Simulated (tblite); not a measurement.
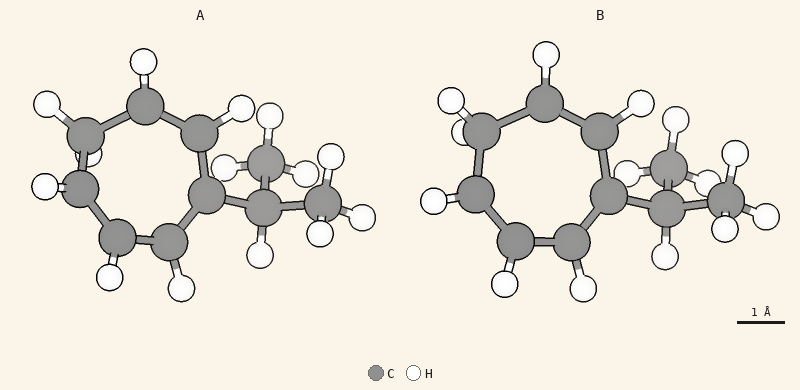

Two geometries of C$_{10}$H$_{14}$, drawn at one scale. One is the start of a relaxation, the other its converged end. The picture is a ball-and-stick view, seen at a tilt.

Theory: GFN2-xTB geometry optimisation, gas phase (tblite). 

### Which of the two is the end point?

Structure A is the relaxed one. The energy falls by 26.0 kJ/mol in 104 geometry steps. The atom that moves furthest after the best rigid fit is an H atom (0.73 Å). By element the largest moves are H 0.73 Å, C 0.28 Å. Near-neighbour distances that change, for instance: C–C 1.469 → 1.444 Å, C–C 1.536 → 1.513 Å, C–C 1.333 → 1.353 Å, C–H 1.107 → 1.088 Å. Bond angles that change, for instance: C–C–C 115.4° → 103.8°, C–C–C 128.0° → 121.4°, C–C–C 127.1° → 120.8°. Among other motions, torsion angles change about C–C by about 30°, C–C by about 30°.
